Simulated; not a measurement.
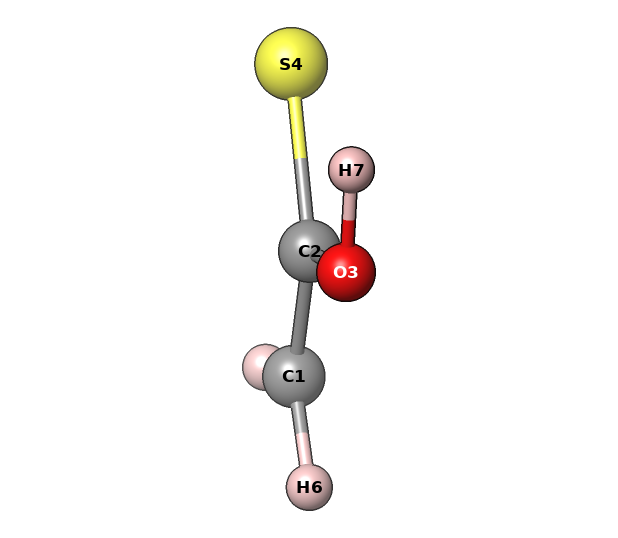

C2 lies behind O3. The molecule seen a little off the O3–C2 bond, O3 in front. Distant atoms are faded towards the background colour. State: charge −1, singlet. The computed structure is the end point of a PBE0-D4/def2-TZVPD optimisation. No frequency run is at hand to confirm it as a minimum.

**What is the torsion angle H7–O3–C2–S4? The sign is positive where the front bond must turn clockwise to cover the back bond.**

0°, synperiplanar (eclipsed).

A run of the PBE0-D4/def2-TZVPD calculation behind this (7 atoms in its input) took 36 s of wall time on 2 threads of Intel Xeon Platinum 8259CL. The host was shared, and the program was a development build.
